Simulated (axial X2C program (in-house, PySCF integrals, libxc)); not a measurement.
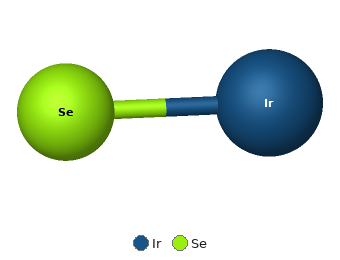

The molecule at the reference distance of 2.245 Å.

## Relativistic diatomic calculation for IrSe⁻

System: IrSe⁻. The reference is closed-shell IrSe⁻; the roots are vertical excitation energies. The distance is the PBE0 minimum at charge −1.
Method: EOM-EE-CCSD, two-component X2C with atomic mean-field Coulomb and Gaunt terms, Ir dyall-acv3z, Se dyall-acv3z (cores contracted) (axial X2C program (in-house, PySCF integrals, libxc)).

Input:
```
{"zs": [77, 34], "q": -1, "bas": ["dyall-acv3z", "dyall-acv3z"], "r0": 2.22, "eom": "ee", "thr": -2.0, "nmax": 88}
```

The line is the task of a batch: nuclear charges, charge, bases, a first guess of the distance and further settings. This report covers the levels named above. The log is that of the reference distance 2.245 Å.

Hardware: 1 thread of Arm Neoverse N1, 54 GiB of memory available, shared host.

The run was one of a batch that the task file lists, launched with:
```bash
python <driver script> task.json out
```

Log:
```
two-component X2C + atomic mean field  HF
basis functions 305  fitting functions 1579  grid points 5799
iter        total energy     max residual
   1     -20245.612005510     5.93e+01
   2     -20252.143061488     4.70e-02
   3     -20252.154166349     4.07e-02
   4     -20252.176684794     4.79e-03
   5     -20252.178162348     2.60e-03
   6     -20252.178974082     1.51e-03
   7     -20252.179695338     1.21e-03
   8     -20252.180293120     9.85e-04
   9     -20252.180501884     8.18e-04
  10     -20252.180674517     5.96e-04
  11     -20252.180809316     3.22e-04
  12     -20252.180867626     1.36e-04
  13     -20252.180876582     7.34e-05
  14     -20252.180879663     3.39e-05
  15     -20252.180880569     1.80e-05
  16     -20252.180880797     1.04e-05
  17     -20252.180880871     4.84e-06
  18     -20252.180880895     3.41e-06
  19     -20252.180880903     2.55e-06
  20     -20252.180880907     1.87e-06
  21     -20252.180880910     1.33e-06
  22     -20252.180880911     7.53e-07
converged
one-electron -29068.41403126  Coulomb 8650.69317618  exact exchange -434.53102965  xc functional 0.00000000  nuclear repulsion 617.09841345  atomic mean-field constant -17.02740963
correlated 16  virtual 356  natural virtual 88  E(MP2) -0.501738531  MP2 remainder -0.107087834
iter   CCSD correlation   residual
   1     -0.366576723   2.69e-01
   2     -0.385135376   1.61e-01
   3     -0.395408215   8.13e-02
   4     -0.398178179   4.42e-02
   5     -0.399490289   2.53e-02
   6     -0.400017855   1.35e-02
   7     -0.400232149   9.04e-03
   8     -0.400353989   5.85e-03
   9     -0.400481293   4.11e-03
  10     -0.400470541   2.94e-03
  11     -0.400528055   1.89e-03
  12     -0.400536182   1.15e-03
  13     -0.400532681   7.04e-04
  14     -0.400534109   4.92e-04
  15     -0.400523331   3.61e-04
  16     -0.400519742   2.65e-04
  17     -0.400515613   2.00e-04
  18     -0.400514117   1.45e-04
  19     -0.400515623   1.06e-04
  20     -0.400515948   7.92e-05
  21     -0.400516416   5.89e-05
  22     -0.400516468   4.44e-05
  23     -0.400515854   3.36e-05
  24     -0.400515765   2.50e-05
  25     -0.400515385   1.88e-05
  26     -0.400515311   1.45e-05
  27     -0.400515247   1.13e-05
  28     -0.400515110   8.66e-06
  29     -0.400515077   6.62e-06
  30     -0.400514991   5.24e-06
  31     -0.400514913   4.17e-06
  32     -0.400514901   3.25e-06
(T) -0.022424404210999872  T1 0.0957  D1 0.2466  max T2 0.064
EOM-EE-CCSD roots
2*Omega      energy/Eh   energy/eV  one-particle weight
    0       0.02457190      0.6686      0.935
    0       0.03611395      0.9827      0.912
    0       0.04357185      1.1857      0.936
    0       0.05870933      1.5976      0.926
    0       0.06876107      1.8711      0.894
    2       0.00977490      0.2660      0.946
    2       0.02199891      0.5986      0.947
    2       0.03784008      1.0297      0.924
    2       0.05512276      1.5000      0.927
    4       0.02749961      0.7483      0.930
    4       0.04781923      1.3012      0.885
    4       0.05380058      1.4640      0.905
    6       0.04419012      1.2025      0.895
```

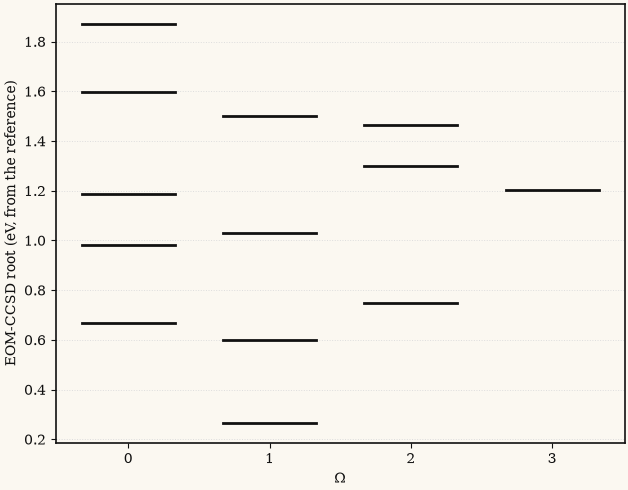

EOM-CCSD roots by Ω at 2.25 Å. The lowest has Ω = 1 and lies at 0.266 eV, with one-particle weight 0.95.

Results in brief:

- outcome: converged
- HF energy of the reference IrSe⁻: −20252.18088 hartree
- MP2 energy of the reference IrSe⁻: −20252.68262 hartree
- CCSD energy of the reference IrSe⁻ (with the MP2 share of the virtual spinors left out of the coupled-cluster step): −20252.68848 hartree
- CCSD(T) energy of the reference IrSe⁻: −20252.71091 hartree
- T1 diagnostic (spinor form; for a closed shell √2 times the usual value): 0.096
- wall time: 3.3 min
- peak memory: 1.1 GiB
